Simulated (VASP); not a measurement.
# Ir(111), layer by layer

A slab of 7 layers with Ir(111) faces, not relaxed. Computed with LDA in VASP (a plane-wave cutoff of 300 eV and 18 × 18 × 1 k-points). The map gives each layer's density of states an atom. Energies come in steps of 0.2 eV.

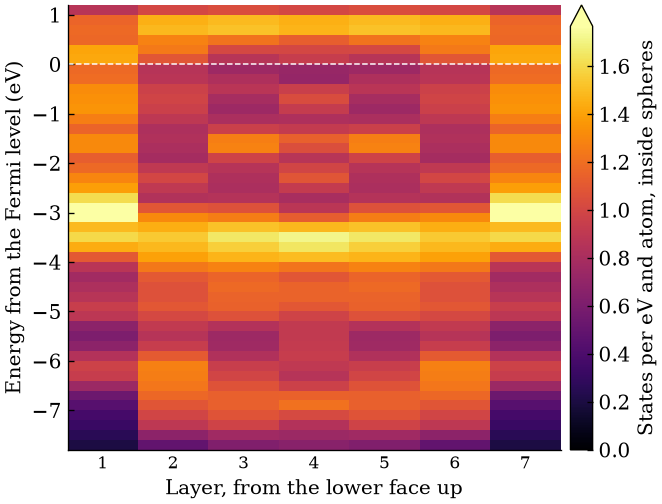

On average between −2 and 0 eV the outermost layers have 1.3 states per eV and atom, the middle layer 0.91. Between −4 and −2 eV the outermost layers have 1.5 states per eV and atom on average, the middle layer 1.2. Spin–orbit coupling is left out.

The run (VASP, SCF, bands and DOS, LDA, Ir, 7 atoms, k-mesh 18×18×1, cutoff 300 eV) took 89 s on 2 MPI ranks of Intel Xeon 6975P-C (Granite Rapids), shared host.
